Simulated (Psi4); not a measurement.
**AsF3: polarizability calculation**

- system: AsF3 (arsenic trifluoride)
- method: B3LYP/def2-SVP, RKS (Psi4 1.11)

The geometry comes from this level: PBE0-D4/def2-TZVP.

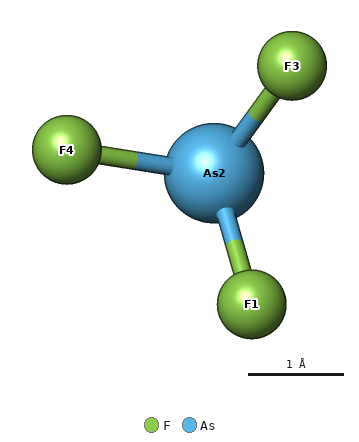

Fig. 1: The structure as given in the input (ball-and-stick view, seen on its broad side; atoms are numbered from 1 in the order of the input). Bond lengths as drawn: As–F 1.72 Å.

**Input file (asf3.py)**
```python
import psi4

psi4.set_memory(1600000000)
psi4.set_num_threads(1)
psi4.set_output_file('psi4.out', False)

geom = psi4.geometry("""
0 1
F     -0.445870     0.395590     1.362650
As    -0.461950    -0.457240    -0.125630
F      1.203970    -0.865930    -0.112740
F     -0.296160     0.927580    -1.124280
units angstrom
symmetry c1
""")

psi4.set_options({
    'basis': 'def2-SVP',
    'puream': True,
    'scf_type': 'pk',
    'dft_radial_points': 150,
    'dft_spherical_points': 974,
})

E, wfn = psi4.properties('B3LYP', properties=['dipole_polarizabilities'], molecule=geom, return_wfn=True)
print(f'total energy {E:.8f} hartree = {E * 27.211386:.5f} eV')
```

Machine: 1 thread of Intel Xeon @ 2.70GHz, 189 GiB of memory available, shared host.

Launch command:
```bash
python asf3.py
```

**What the program printed**
```
Psi4 1.11 release

   => Loading Basis Set <=

    Name: DEF2-SVP
    Role: ORBITAL
    Keyword: BASIS

         ---------------------------------------------------------
                                   SCF
                              RKS Reference
                        1 Threads,   1525 MiB Core
         ---------------------------------------------------------

  ==> Geometry <==

    Molecular point group: c1
    Full point group: C1

    Geometry (in Angstrom), charge = 0, multiplicity = 1:

       Center              X                  Y                   Z               Mass
    ------------   -----------------  -----------------  -----------------  -----------------
         F           -0.250035144547     0.589426715660     1.415908040828    18.998403162730
         AS          -0.266115144547    -0.263403284340    -0.072371959172    74.921594570000
         F            1.399804855453    -0.672093284340    -0.059481959172    18.998403162730
         F           -0.100325144547     1.121416715660    -1.071021959172    18.998403162730

  Running in c1 symmetry.

  Rotational constants: A =      0.19405  B =      0.19405  C =      0.13672 [cm^-1]
  Rotational constants: A =   5817.56072  B =   5817.48530  C =   4098.63825 [MHz]
  Nuclear repulsion =  325.340009706749868

  Charge       = 0
  Multiplicity = 1
  Electrons    = 60
  Nalpha       = 30
  Nbeta        = 30

  ==> Algorithm <==

  SCF Algorithm Type is PK.
  DIIS enabled.
  MOM disabled.
  Fractional occupation disabled.
  Guess Type is SAD.
  Energy threshold   = 1.00e-06
  Density threshold  = 1.00e-06
  Integral threshold = 1.00e-12

  ==> Primary Basis <==

  Basis Set: DEF2-SVP
    Blend: DEF2-SVP
    Number of shells: 30
    Number of basis functions: 74
    Number of Cartesian functions: 80
    Spherical Harmonics?: true
    Max angular momentum: 2

  ==> DFT Potential <==

   => LibXC <=

    Version 7.1.2

   => Composite Functional: B3LYP <=

    B3LYP Hyb-GGA Exchange-Correlation Functional

    Deriv               =              1
    GGA                 =           TRUE
    Meta                =          FALSE

    Exchange Hybrid     =           TRUE
    MP2 Hybrid          =          FALSE

   => Exchange Functionals <=

    0.0800   Slater exchange
    0.7200         Becke 88

   => Exact (HF) Exchange <=

    0.2000               HF

   => Correlation Functionals <=

    0.1900   Vosko, Wilk & Nusair (VWN5_RPA)
    0.8100   Lee, Yang & Parr

   => LibXC Density Thresholds  <==

    XC_HYB_GGA_XC_B3LYP:  1.00E-15

   => Molecular Quadrature <=

    Radial Scheme          =       TREUTLER
    Pruning Scheme         =           NONE
    Nuclear Scheme         =       TREUTLER

    Blocking Scheme        =         OCTREE
    BS radius alpha        =              1
    Pruning alpha          =              1
    Radial Points          =            150
    Spherical Points       =            974
    Total Points           =         554317
    Total Blocks           =           3880
    Max Points             =            256
    Max Functions          =             71
    Weights Tolerance      =       1.00E-15

  ==> Integral Setup <==

  Using in-core PK algorithm.
   Calculation information:
      Number of atoms:                   4
      Number of AO shells:              30
      Number of primitives:             66
      Number of atomic orbitals:        80
      Number of basis functions:        74

      Integral cutoff                 1.00e-12
      Number of threads:                 1

  Performing in-core PK
  Using 7703400 doubles for integral storage.
  We computed 96417 shell quartets total.
  Whereas there are 108345 unique shell quartets.

  ==> DiskJK: Disk-Based J/K Matrices <==

    J tasked:                  Yes
    K tasked:                  Yes
    wK tasked:                  No
    Memory [MiB]:              282
    Schwarz Cutoff:          1E-12

  Cached 100.0% of DFT collocation blocks in 0.842 [GiB].

  Minimum eigenvalue in the overlap matrix is 4.0660377223E-02.
  Reciprocal condition number of the overlap matrix is 1.2724591233E-02.
    Using symmetric orthogonalization.

  ==> Pre-Iterations <==

  SCF Guess: Superposition of Atomic Densities via on-the-fly atomic UHF (no occupation information).

   -------------------------
    Irrep   Nso     Nmo
   -------------------------
     A         74      74
   -------------------------
    Total      74      74
   -------------------------

  ==> Iterations <==

                        Total Energy        Delta E     RMS |[F,P]|

   @RKS iter SAD: -2531.54012315951604   -2.53154e+03   0.00000e+00
   @RKS iter   1: -2534.17594237138701   -2.63582e+00   2.95003e-02 ADIIS/DIIS
   @RKS iter   2: -2534.15471147913286    2.12309e-02   3.33594e-02 ADIIS/DIIS
   @RKS iter   3: -2534.99219423289696   -8.37483e-01   1.35196e-03 ADIIS/DIIS
   @RKS iter   4: -2534.99179299108710    4.01242e-04   1.42327e-03 ADIIS/DIIS
   @RKS iter   5: -2534.99541668890606   -3.62370e-03   8.28341e-05 DIIS
   @RKS iter   6: -2534.99542862514363   -1.19362e-05   7.10245e-06 DIIS
   @RKS iter   7: -2534.99542873749533   -1.12352e-07   8.02046e-07 DIIS
  Energy and wave function converged.

  ==> Post-Iterations <==

   Electrons on quadrature grid:
      Ntotal   =   60.0000000041 ; deviation = 4.077e-09

    Orbital Energies [Eh]
    ---------------------

    Doubly Occupied:

       1A   -425.929309     2A    -53.934323     3A    -48.236644
       4A    -48.236644     5A    -48.234839     6A    -24.697349
       7A    -24.697213     8A    -24.697209     9A     -7.113531
      10A     -5.174394    11A     -5.174394    12A     -5.167543
      13A     -1.765762    14A     -1.765761    15A     -1.759422
      16A     -1.759422    17A     -1.755990    18A     -1.207084
      19A     -1.161716    20A     -1.161709    21A     -0.656955
      22A     -0.514778    23A     -0.514774    24A     -0.486150
      25A     -0.448009    26A     -0.448008    27A     -0.421781
      28A     -0.421777    29A     -0.413512    30A     -0.346615

    Virtual:

      31A     -0.032113    32A     -0.032109    33A      0.052740
      34A      0.182506    35A      0.377679    36A      0.381969
      37A      0.381971    38A      0.462707    39A      0.462707
      40A      0.478266    41A      0.678438    42A      0.678445
      43A      1.145904    44A      1.145906    45A      1.161004
      46A      1.184259    47A      1.184263    48A      1.224323
      49A      1.298749    50A      1.323862    51A      1.323866
      52A      1.638695    53A      1.638699    54A      1.821886
      55A      2.609231    56A      2.609240    57A      2.642979
      58A      2.652565    59A      2.652568    60A      3.005879
      61A      3.027291    62A      3.027295    63A      3.047659
      64A      3.047663    65A      3.048443    66A      3.049037
      67A      3.094806    68A      3.094807    69A      3.221633
      70A      3.272822    71A      3.272829    72A      3.344376
      73A      3.473532    74A      3.473554

    Final Occupation by Irrep:
              A
    DOCC [    30 ]
    NA   [    30 ]
    NB   [    30 ]

  @RKS Final Energy: -2534.99542873749533

   => Energetics <=

    Nuclear Repulsion Energy =            325.3400097067498677
    One-Electron Energy =               -4178.8982379056778882
    Two-Electron Energy =                1410.8493931104903822
    DFT Exchange-Correlation Energy =     -92.2865936490575649
    Empirical Dispersion Energy =           0.0000000000000000
    VV10 Nonlocal Energy =                  0.0000000000000000
    Total Energy =                      -2534.9954287374953310

Computation Completed

Properties will be evaluated at   0.000000,   0.000000,   0.000000 [a0]

Properties computed using the B3LYP density matrix

 Multipole Moments:

 ------------------------------------------------------------------------------------
     Multipole            Electronic (a.u.)      Nuclear  (a.u.)        Total (a.u.)
 ------------------------------------------------------------------------------------

 L = 1.  Multiply by 2.5417464519 to convert [e a0] to [Debye]
 Dipole X            :         -1.9285739            1.2532689           -0.6753050
 Dipole Y            :         -1.9089503            1.2404974           -0.6684529
 Dipole Z            :         -0.5245159            0.3408356           -0.1836803
 Magnitude           :                                                    0.9677834

 ------------------------------------------------------------------------------------

         ---------------------------------------------------------
                       CPSCF Linear Response Solver
         ---------------------------------------------------------

   ==> Requested Responses <==

    Dipole polarizabilities

   ==> Coupled-Perturbed RKS Solver <==

    Maxiter             =         100
    Convergence         =   1.000E-06
    Number of equations =           3
   -----------------------------------------------------
     Iter   Residual RMS      Max RMS  Remain  Time [s]
   -----------------------------------------------------
    Guess      2.817e+00    2.888e+00       3         2
        1      1.468e+00    1.511e+00       3         5
        2      2.566e-01    2.584e-01       3         8
        3      7.772e-02    9.272e-02       3        11
        4      2.088e-02    2.173e-02       3        13
        5      4.603e-03    4.810e-03       3        16
        6      1.164e-03    1.432e-03       3        18
        7      2.207e-04    2.329e-04       3        21
        8      2.952e-05    3.390e-05       3        24
        9      4.046e-06    4.340e-06       3        26
       10      9.134e-07    1.279e-06       1        29
       11      5.989e-07    3.354e-07       0        30
   -----------------------------------------------------

    Solver has converged.

   ==> Response Properties <==

    => Dipole polarizabilities <=

              X          Y          Z
    ----- ---------- ---------- ----------
      X     21.55854   -1.98223   -0.54450
      Y     -1.98222   21.59946   -0.53896
      Z     -0.54450   -0.53896   23.41339

	total time  =         41 seconds =       0.68 minutes
```

**Standard output**
```
total energy -2534.99542874 hartree = -68980.73912 eV
```

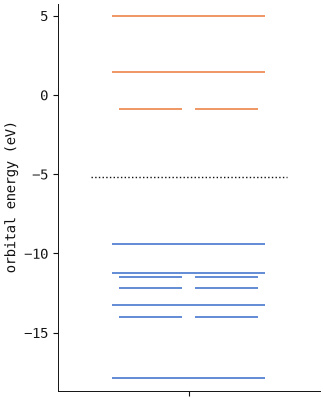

Fig. 2: Orbital energies near the frontier; the dotted line parts filled from empty levels, and levels within 0.02 eV of each other stand side by side. Highest filled −9.43 eV, lowest empty −0.87 eV, 8.56 eV apart.

**Summary**

| quantity | value |
| --- | --- |
| outcome | converged |
| total energy | −2534.995429 hartree |
| basis functions | 74 |
| HOMO | −9.43 eV |
| LUMO | −0.87 eV |
| dipole moment | 2.46 D |
| wall time | 43 s |
| peak memory | 1.2 GiB |
